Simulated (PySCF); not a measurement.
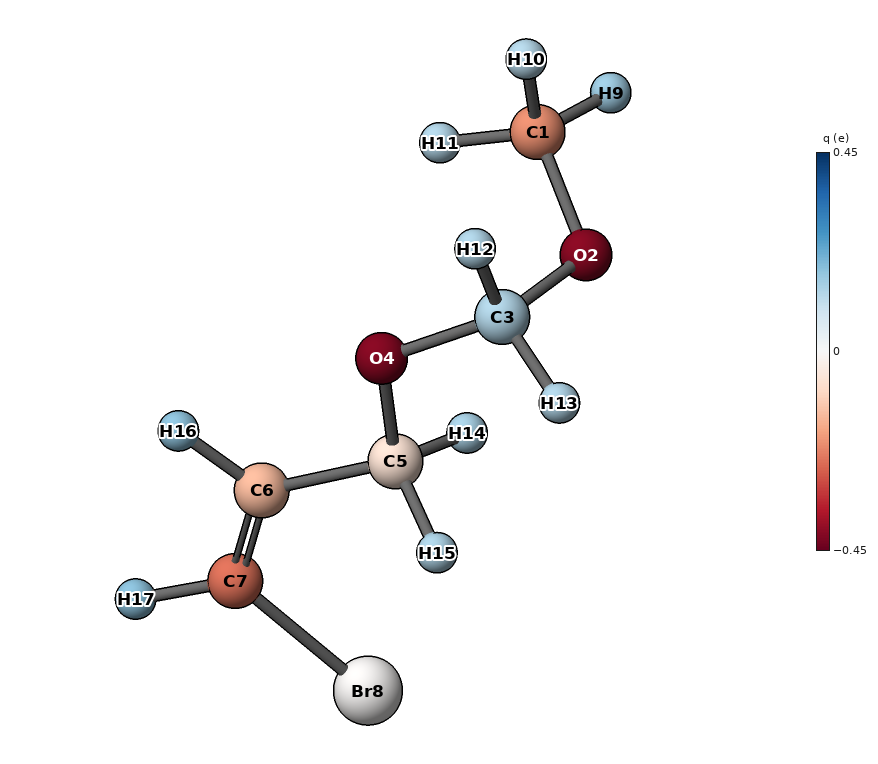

Atoms are coloured by their IAO charges. Computed geometry: PBE0-D3(BJ)/def2-SVP optimisation. No frequency run is at hand to confirm it as a minimum. Properties computed with PBE0/pcSseg-1 in tetrahydrofuran (IEF-PCM) (PySCF 2.14.0).

Give the IAO charges atom by atom.

```json
{"atom": "C1", "value (e)": "−0.21"}
{"atom": "O2", "value (e)": "−0.41"}
{"atom": "C3", "value (e)": "0.13"}
{"atom": "O4", "value (e)": "−0.41"}
{"atom": "C5", "value (e)": "−0.06"}
{"atom": "C6", "value (e)": "−0.14"}
{"atom": "C7", "value (e)": "−0.24"}
{"atom": "Br8", "value (e)": "−0.01"}
{"atom": "H9", "value (e)": "0.16"}
{"atom": "H10", "value (e)": "0.13"}
{"atom": "H11", "value (e)": "0.13"}
{"atom": "H12", "value (e)": "0.14"}
{"atom": "H13", "value (e)": "0.14"}
{"atom": "H14", "value (e)": "0.15"}
{"atom": "H15", "value (e)": "0.14"}
{"atom": "H16", "value (e)": "0.18"}
{"atom": "H17", "value (e)": "0.19"}
```

Timing: the PBE0/pcSseg-1 NMR shielding run behind this (17 atoms in its input) needed 53 s on one thread (processor not recorded).
